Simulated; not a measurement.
Consider CH₃BLi₂.

The calculation's input:

```
crystal:
  periodic: [false, false, false]
  atoms:
    - {symbol: C, position_ang: [-0.268244, -1.095732, 0.198861]}
    - {symbol: B, position_ang: [0.533023, -0.662812, 1.170538]}
    - {symbol: Li, position_ang: [-1.273646, 0.738519, -0.451799]}
    - {symbol: Li, position_ang: [0.796358, -0.042228, -1.334481]}
    - {symbol: H, position_ang: [-0.857793, -1.814570, -0.340580]}
    - {symbol: H, position_ang: [1.237822, -0.132837, 1.944808]}
    - {symbol: H, position_ang: [-0.290799, 1.215269, -1.816828]}
basis:
  gaussian: {orbitals: def2-TZVPD}
hamiltonian: {xc: pbe0}
output: {forces: true, orbitals: {seedname: orbitals}}
```

Run with:

```sh
dft run input.yaml --threads 2 --pin off --max-ram 4350MiB --events-out events.jsonl --progress --plain --runs-dir runs
```

Geometry: B3LYP-D4/def2-TZVP.

All numbers below come from isolated molecule in a Gaussian basis; Kohn-Sham density functional theory, functional PBE0.

### Predict the electron density and electron localisation function between the atoms.

C–B (1.33 Å): the density is about 1.9 e/Å³ at the midpoint; the ELF peaks at about 0.85 between the atoms, as expected for localised, covalent bonding.
C–H (1.07 Å): ρ is about 2 e/Å³ halfway; the ELF climbs to about 1 towards the hydrogen, as it does in any bond to H (an ordinary covalent bond to hydrogen).
C–Li (2.19 Å): the density is about 0.28 e/Å³ at the midpoint; the ELF peaks at about 0.85 in the valence shell of C, 0.9 Å from its nucleus, and is about 0.75 at the midpoint.
B–H (1.17 Å): the density is about 1.3 e/Å³ at the midpoint; the ELF climbs to about 1 towards the hydrogen (an ordinary covalent bond to hydrogen).

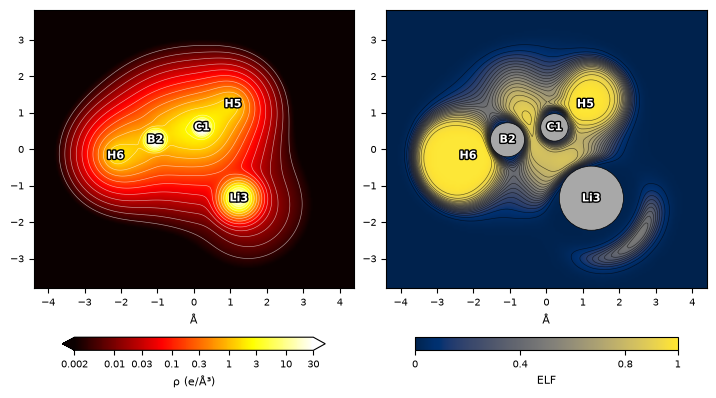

Computed electron density and electron localisation function on the plane of atoms B2, C1 and Li3, in this order. Grey discs cover the atomic cores in the ELF map. 

The run behind this (7 atoms in its input) took 1.9 s of wall time on 2 threads of Arm Neoverse V2. The host was shared, so the time is rough. The program was a development build.
